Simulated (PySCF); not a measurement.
Run report: C₅H₁₂Si, geometry relaxation

The run: geometry relaxation of C₅H₁₂Si, SMILES C=C[Si](C)(C)C. Method and program: PBE0-D3(BJ)/def2-SVP geometry optimisation, gas phase (PySCF 2.14.0).

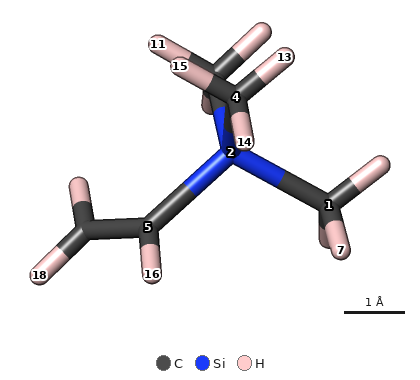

The input geometry (stick view, seen at a tilt; atoms are numbered from 1 in the order of the input).

### Input file
```
{"job": {"xc": "PBE0", "basis": "def2-SVP", "d3": "d3bj", "grid": 2, "kind": "geom", "shake": 0.01}, "charge": 0, "multiplicity": 1}
C     -0.136922     1.747558    -1.060122
Si    -0.011053     0.033710    -0.282239
C      1.804323    -0.339776     0.091718
C     -0.659603    -1.265255    -1.496002
C     -1.047775    -0.008596     1.292753
C     -0.590187    -0.236525     2.519235
H     -1.182638     2.013493    -1.286515
H      0.415581     1.841555    -1.999153
H      0.221645     2.548576    -0.380615
H      2.240641     0.390061     0.796339
H      1.932103    -1.321790     0.558722
H      2.432102    -0.317896    -0.796727
H     -0.176442    -1.249109    -2.441479
H     -1.755007    -1.079436    -1.712529
H     -0.624822    -2.279889    -1.079115
H     -2.107244     0.203784     1.199417
H      0.459171    -0.428510     2.702623
H     -1.232646    -0.246312     3.399606
```

The first line tells a small driver script what to run in PySCF; the rest is the geometry in Å.

Hardware: 1 CPU thread, shared host.

Launch command:
```bash
OMP_NUM_THREADS=1 python <driver script> task.json out
```

### Output
```
step   0  E = -486.66739699  max force = 0.037660
step   1  E = -486.67011737  max force = 0.012150
step   2  E = -486.67058865  max force = 0.002286
step   3  E = -486.67072360  max force = 0.001200
step   4  E = -486.67076871  max force = 0.000875
step   5  E = -486.67080027  max force = 0.000763
step   6  E = -486.67083073  max force = 0.000469
step   7  E = -486.67087135  max force = 0.000849
step   8  E = -486.67088707  max force = 0.000615
step   9  E = -486.67089536  max force = 0.000329
optimisation converged
```

### Trajectory as extended XYZ (Å, eV, eV/Å), 10 frames, from step=0 to step=9
```
18
Properties=species:S:1:pos:R:3:forces:R:3 step=0 energy=-13242.89440
C    -0.1369    1.7476   -1.0601   -0.3207   0.4198   0.3609
Si   -0.0111    0.0337   -0.2822    0.3169  -0.1130  -0.1821
C     1.8043   -0.3398    0.0917   -0.1874   0.2567   0.6212
C    -0.6596   -1.2653   -1.4960   -1.9365   0.3246   1.1009
C    -1.0478   -0.0086    1.2928    0.3125   0.1160  -0.5485
C    -0.5902   -0.2365    2.5192    0.0280  -0.0611   0.2116
H    -1.1826    2.0135   -1.2865   -0.0643  -0.1182  -0.0150
H     0.4156    1.8416   -1.9991    0.2201  -0.1103  -0.2062
H     0.2217    2.5486   -0.3806    0.0431  -0.3004  -0.0812
H     2.2406    0.3901    0.7963   -0.1149   0.0433  -0.0380
H     1.9321   -1.3218    0.5587   -0.0480  -0.2738   0.0430
H     2.4321   -0.3179   -0.7967    0.1158   0.0024  -0.4810
H    -0.1764   -1.2491   -2.4415    0.8573   0.0155  -1.2145
H    -1.7550   -1.0794   -1.7125    0.8045  -0.0457   0.2125
H    -0.6248   -2.2799   -1.0791    0.1941  -0.1032   0.0657
H    -2.1072    0.2038    1.1994   -0.5528   0.0411  -0.1240
H     0.4592   -0.4285    2.7026    0.4942  -0.1325   0.1176
H    -1.2327   -0.2463    3.3996   -0.1618   0.0387   0.1571
18
Properties=species:S:1:pos:R:3:forces:R:3 step=1 energy=-13242.96843
C     0.1395    1.7754   -0.9847   -0.0049  -0.0070  -0.1133
Si    0.0042    0.0245   -0.2999   -0.1817   0.0559   0.0891
C     1.7055   -0.6898    0.0667    0.1100   0.0534  -0.1783
C    -0.9638   -1.0204   -1.5351    0.6248  -0.3071  -0.0009
C    -0.9861    0.0784    1.2960   -0.0947  -0.0059  -0.0066
C    -0.5024   -0.1582    2.5204    0.0313   0.0135   0.0388
H    -0.8650    2.1560   -1.2291   -0.0193   0.0052  -0.0003
H     0.7377    1.8113   -1.9109   -0.0083  -0.0336   0.0401
H     0.5863    2.4721   -0.2624    0.0698   0.0121   0.0775
H     2.2406   -0.0382    0.7745    0.0263   0.0224   0.0262
H     1.6740   -1.7011    0.5004   -0.1030   0.0056  -0.0155
H     2.3132   -0.7373   -0.8531   -0.0253  -0.0054   0.0410
H    -0.4753   -1.0111   -2.5247   -0.0320  -0.0056   0.0394
H    -1.9872   -0.6729   -1.6645   -0.3872   0.2071  -0.0012
H    -1.0026   -2.0676   -1.1931   -0.0335   0.0038  -0.0288
H    -2.0605    0.3084    1.2181    0.0411   0.0035   0.0080
H     0.5563   -0.3893    2.6916   -0.0328  -0.0328  -0.0097
H    -1.1343   -0.1278    3.4163    0.0193   0.0150  -0.0054
18
Properties=species:S:1:pos:R:3:forces:R:3 step=2 energy=-13242.98125
C     0.1396    1.7774   -0.9828   -0.0455   0.0293  -0.0269
Si   -0.0053    0.0291   -0.2960   -0.1175   0.0227   0.0575
C     1.6991   -0.6779    0.0585    0.0880   0.0625  -0.0338
C    -0.9478   -1.0340   -1.5323    0.0603  -0.0714  -0.0307
C    -0.9984    0.0842    1.3005    0.0033  -0.0349  -0.0234
C    -0.5041   -0.1600    2.5197   -0.0050  -0.0100  -0.0020
H    -0.8612    2.1674   -1.2302    0.0142   0.0215   0.0043
H     0.7428    1.8030   -1.9047    0.0041  -0.0208   0.0072
H     0.5957    2.4662   -0.2546    0.0142  -0.0291   0.0068
H     2.2403   -0.0311    0.7681    0.0104  -0.0232   0.0012
H     1.6506   -1.6898    0.4887   -0.0358  -0.0094  -0.0001
H     2.3023   -0.7292   -0.8624   -0.0195  -0.0066   0.0038
H    -0.4573   -1.0248   -2.5194   -0.0184   0.0087   0.0052
H    -1.9827   -0.6757   -1.6639    0.0613  -0.0003   0.0127
H    -0.9920   -2.0807   -1.1907   -0.0309   0.0127  -0.0033
H    -2.0696    0.3252    1.2292    0.0186   0.0434   0.0131
H     0.5493   -0.4223    2.6740   -0.0006   0.0104   0.0081
H    -1.1212   -0.1145    3.4247   -0.0010  -0.0057   0.0004
18
Properties=species:S:1:pos:R:3:forces:R:3 step=3 energy=-13242.98492
C     0.1355    1.7795   -0.9814   -0.0547   0.0126   0.0008
Si   -0.0117    0.0319   -0.2932   -0.0070  -0.0044   0.0285
C     1.6987   -0.6702    0.0476    0.0258   0.0454   0.0331
C    -0.9362   -1.0446   -1.5313   -0.0531   0.0057  -0.0059
C    -1.0005    0.0870    1.3056    0.0164  -0.0143  -0.0115
C    -0.5108   -0.1626    2.5259   -0.0046  -0.0119  -0.0091
H    -0.8603    2.1830   -1.2267    0.0183   0.0189   0.0049
H     0.7401    1.7962   -1.9020    0.0048  -0.0074  -0.0071
H     0.6032    2.4578   -0.2504    0.0024  -0.0176  -0.0085
H     2.2503   -0.0319    0.7570    0.0029  -0.0246  -0.0028
H     1.6398   -1.6838    0.4732    0.0033  -0.0084   0.0014
H     2.2921   -0.7237   -0.8785   -0.0086  -0.0070  -0.0148
H    -0.4452   -1.0338   -2.5174    0.0061   0.0087  -0.0021
H    -1.9703   -0.6829   -1.6651    0.0617  -0.0275  -0.0063
H    -0.9862   -2.0904   -1.1896   -0.0110   0.0063   0.0093
H    -2.0670    0.3465    1.2377   -0.0082   0.0252  -0.0008
H     0.5390   -0.4344    2.6861    0.0099  -0.0016  -0.0108
H    -1.1305   -0.1113    3.4287   -0.0044   0.0019   0.0016
18
Properties=species:S:1:pos:R:3:forces:R:3 step=4 energy=-13242.98615
C     0.1294    1.7817   -0.9820   -0.0253  -0.0111   0.0035
Si   -0.0191    0.0359   -0.2890    0.0223  -0.0064  -0.0276
C     1.6944   -0.6632    0.0518   -0.0223   0.0173   0.0415
C    -0.9293   -1.0507   -1.5290   -0.0450   0.0249   0.0024
C    -1.0090    0.0940    1.3068    0.0198  -0.0021  -0.0057
C    -0.5090   -0.1698    2.5196   -0.0089  -0.0158   0.0018
H    -0.8607    2.1979   -1.2276    0.0063   0.0051   0.0053
H     0.7361    1.7895   -1.9016   -0.0004   0.0047  -0.0089
H     0.6061    2.4531   -0.2508    0.0052   0.0028  -0.0068
H     2.2528   -0.0316    0.7610    0.0019  -0.0069  -0.0039
H     1.6291   -1.6776    0.4755    0.0176  -0.0038  -0.0037
H     2.2821   -0.7207   -0.8777   -0.0023  -0.0031  -0.0125
H    -0.4305   -1.0420   -2.5109    0.0150  -0.0029  -0.0037
H    -1.9606   -0.6894   -1.6739    0.0109  -0.0129  -0.0139
H    -0.9852   -2.0944   -1.1828    0.0042  -0.0016   0.0093
H    -2.0713    0.3727    1.2462    0.0047   0.0121   0.0077
H     0.5396   -0.4576    2.6595   -0.0036   0.0000   0.0160
H    -1.1151   -0.1155    3.4315   -0.0003  -0.0003  -0.0009
18
Properties=species:S:1:pos:R:3:forces:R:3 step=5 energy=-13242.98701
C     0.1258    1.7834   -0.9856    0.0021  -0.0174   0.0079
Si   -0.0192    0.0386   -0.2882    0.0392  -0.0104  -0.0175
C     1.6968   -0.6580    0.0486   -0.0322  -0.0061   0.0159
C    -0.9268   -1.0528   -1.5265   -0.0235   0.0207   0.0094
C    -1.0042    0.0981    1.3098   -0.0061   0.0078   0.0094
C    -0.5151   -0.1786    2.5244   -0.0034  -0.0186   0.0006
H    -0.8625    2.2063   -1.2252   -0.0061  -0.0039   0.0049
H     0.7276    1.7869   -1.9087   -0.0064   0.0057  -0.0042
H     0.6117    2.4522   -0.2583    0.0064   0.0111  -0.0046
H     2.2615   -0.0294    0.7548   -0.0024   0.0086  -0.0014
H     1.6334   -1.6733    0.4713    0.0133   0.0012  -0.0049
H     2.2772   -0.7172   -0.8856    0.0053  -0.0004  -0.0028
H    -0.4228   -1.0473   -2.5059    0.0134  -0.0089   0.0011
H    -1.9569   -0.6935   -1.6788   -0.0100  -0.0001  -0.0111
H    -0.9840   -2.0947   -1.1752    0.0079  -0.0039   0.0038
H    -2.0621    0.3933    1.2502    0.0019   0.0125  -0.0011
H     0.5271   -0.4843    2.6738    0.0014   0.0050  -0.0048
H    -1.1275   -0.1175    3.4317   -0.0007  -0.0030  -0.0008
18
Properties=species:S:1:pos:R:3:forces:R:3 step=6 energy=-13242.98784
C     0.1235    1.7846   -0.9900    0.0241  -0.0074   0.0068
Si   -0.0188    0.0420   -0.2873    0.0157  -0.0005  -0.0037
C     1.6972   -0.6531    0.0501   -0.0159  -0.0217  -0.0116
C    -0.9260   -1.0532   -1.5228    0.0053   0.0038   0.0074
C    -1.0018    0.1054    1.3120   -0.0156   0.0145   0.0116
C    -0.5194   -0.1912    2.5245    0.0016  -0.0149  -0.0048
H    -0.8650    2.2107   -1.2223   -0.0122  -0.0083   0.0047
H     0.7176    1.7844   -1.9183   -0.0099   0.0040  -0.0015
H     0.6185    2.4544   -0.2695    0.0028   0.0077  -0.0043
H     2.2643   -0.0233    0.7531   -0.0044   0.0151   0.0003
H     1.6378   -1.6683    0.4735    0.0035   0.0037  -0.0020
H     2.2741   -0.7141   -0.8865    0.0075   0.0036   0.0070
H    -0.4134   -1.0555   -2.4982    0.0050  -0.0103   0.0040
H    -1.9545   -0.6952   -1.6863   -0.0134   0.0089  -0.0037
H    -0.9853   -2.0926   -1.1640    0.0033  -0.0021  -0.0014
H    -2.0543    0.4205    1.2549    0.0018   0.0040  -0.0038
H     0.5179   -0.5139    2.6724    0.0000  -0.0006  -0.0045
H    -1.1324   -0.1294    3.4313    0.0009   0.0003  -0.0006
18
Properties=species:S:1:pos:R:3:forces:R:3 step=7 energy=-13242.98894
C     0.1209    1.7876   -0.9995    0.0361   0.0093  -0.0002
Si   -0.0176    0.0498   -0.2851   -0.0201   0.0082   0.0094
C     1.6983   -0.6425    0.0537    0.0145  -0.0291  -0.0369
C    -0.9239   -1.0540   -1.5136    0.0436  -0.0215  -0.0005
C    -0.9983    0.1225    1.3154   -0.0024   0.0069   0.0022
C    -0.5278   -0.2195    2.5206   -0.0099  -0.0052   0.0027
H    -0.8703    2.2162   -1.2150   -0.0128  -0.0091   0.0040
H     0.6961    1.7803   -1.9396   -0.0111  -0.0007   0.0009
H     0.6330    2.4614   -0.2946   -0.0030   0.0003  -0.0004
H     2.2663   -0.0070    0.7506   -0.0060   0.0139   0.0044
H     1.6464   -1.6565    0.4810   -0.0092   0.0055   0.0042
H     2.2721   -0.7070   -0.8850    0.0059   0.0078   0.0141
H    -0.3958   -1.0757   -2.4808   -0.0087  -0.0069   0.0035
H    -1.9482   -0.6953   -1.6984   -0.0158   0.0173   0.0049
H    -0.9905   -2.0875   -1.1389   -0.0066   0.0019  -0.0044
H    -2.0382    0.4780    1.2647    0.0048   0.0004  -0.0006
H     0.4964   -0.5840    2.6623    0.0002   0.0019  -0.0105
H    -1.1390   -0.1546    3.4284    0.0005  -0.0010   0.0033
18
Properties=species:S:1:pos:R:3:forces:R:3 step=8 energy=-13242.98937
C     0.1207    1.7892   -1.0044    0.0196   0.0109  -0.0033
Si   -0.0156    0.0539   -0.2843   -0.0147   0.0047   0.0109
C     1.7006   -0.6371    0.0549    0.0190  -0.0152  -0.0275
C    -0.9223   -1.0548   -1.5082    0.0316  -0.0189  -0.0030
C    -0.9953    0.1316    1.3168   -0.0200   0.0079   0.0041
C    -0.5347   -0.2351    2.5185    0.0167  -0.0052  -0.0155
H    -0.8735    2.2168   -1.2090   -0.0061  -0.0044   0.0029
H     0.6835    1.7788   -1.9519   -0.0071  -0.0023   0.0008
H     0.6414    2.4655   -0.3083   -0.0036  -0.0030   0.0014
H     2.2663    0.0031    0.7498   -0.0050   0.0053   0.0054
H     1.6514   -1.6497    0.4854   -0.0091   0.0035   0.0050
H     2.2755   -0.7025   -0.8830    0.0026   0.0058   0.0097
H    -0.3890   -1.0884   -2.4722   -0.0096  -0.0016   0.0017
H    -1.9440   -0.6921   -1.7014   -0.0046   0.0109   0.0065
H    -0.9958   -2.0848   -1.1251   -0.0090   0.0031  -0.0019
H    -2.0275    0.5090    1.2690   -0.0024   0.0009  -0.0052
H     0.4827   -0.6208    2.6523   -0.0002  -0.0034   0.0123
H    -1.1443   -0.1704    3.4276    0.0018   0.0009  -0.0043
18
Properties=species:S:1:pos:R:3:forces:R:3 step=9 energy=-13242.98960
C     0.1209    1.7905   -1.0082   -0.0029   0.0056  -0.0058
Si   -0.0137    0.0567   -0.2842   -0.0025   0.0009  -0.0027
C     1.7029   -0.6331    0.0568    0.0114   0.0052  -0.0054
C    -0.9211   -1.0553   -1.5044    0.0073  -0.0075  -0.0057
C    -0.9939    0.1383    1.3162    0.0169  -0.0084  -0.0059
C    -0.5367   -0.2476    2.5133   -0.0160   0.0070   0.0124
H    -0.8763    2.2159   -1.2040    0.0017   0.0013   0.0013
H     0.6736    1.7783   -1.9613   -0.0006  -0.0007  -0.0006
H     0.6469    2.4687   -0.3181   -0.0013  -0.0036   0.0018
H     2.2640    0.0110    0.7520   -0.0025  -0.0042   0.0041
H     1.6539   -1.6443    0.4903   -0.0043   0.0000   0.0023
H     2.2814   -0.6985   -0.8786   -0.0010   0.0015   0.0016
H    -0.3866   -1.0987   -2.4671   -0.0056   0.0018  -0.0011
H    -1.9403   -0.6864   -1.7016    0.0056   0.0018   0.0046
H    -1.0030   -2.0823   -1.1151   -0.0068   0.0025   0.0016
H    -2.0206    0.5308    1.2712    0.0020  -0.0036   0.0036
H     0.4747   -0.6489    2.6469   -0.0009  -0.0001  -0.0110
H    -1.1461   -0.1830    3.4223   -0.0005   0.0006   0.0049
```

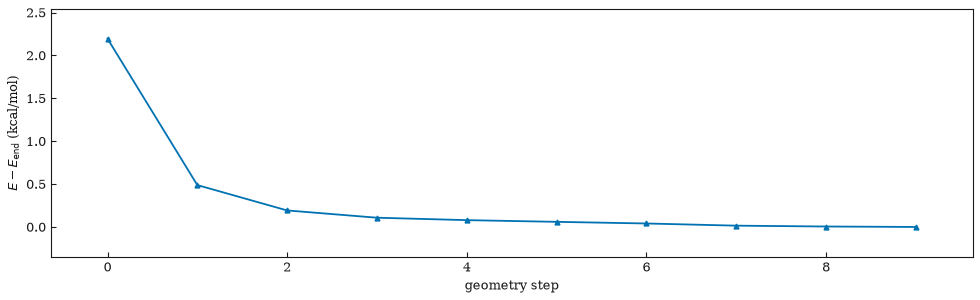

Progress of the relaxation, step by step (steps are counted from 0).

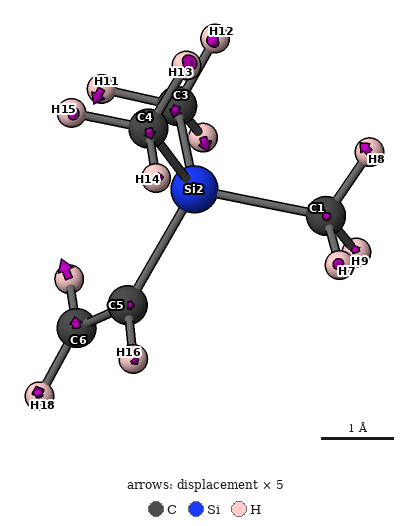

The starting structure with the displacements as pink arrows, magnified 5 times (ball-and-stick view, seen at a tilt). The two geometries are laid on each other by the best rigid fit. The energy falls by 2.20 kcal/mol in 9 geometry steps. The largest force component goes from 1.9 to 0.017 eV/Å. The atom that moves furthest after the best rigid fit is H17 (0.064 Å). Largest moves by element: H 0.064 Å, C 0.037 Å, Si 0.012 Å. Distances before and after: C4–H13 1.062 → 1.102 Å, C4–H14 1.132 → 1.102 Å, C5–H16 1.085 → 1.100 Å, C5–C6 1.329 → 1.338 Å. Among the angles that change: H14–C4–H15 104.8° → 107.9°, Si2–C4–H13 113.9° → 110.8°, Si2–C3–H12 112.9° → 110.3°. (Atoms are counted from 1 in the order of the input.)

### Results in brief

| quantity | value |
| --- | --- |
| outcome | converged |
| total energy | −486.670895 hartree |
| dipole moment | 0.18 D |
| point group | Cs |
| wall time | 81 s |
| peak memory | 0.77 GiB |

Hardware used: one thread of AMD EPYC 9R45. The machine was shared with other jobs.
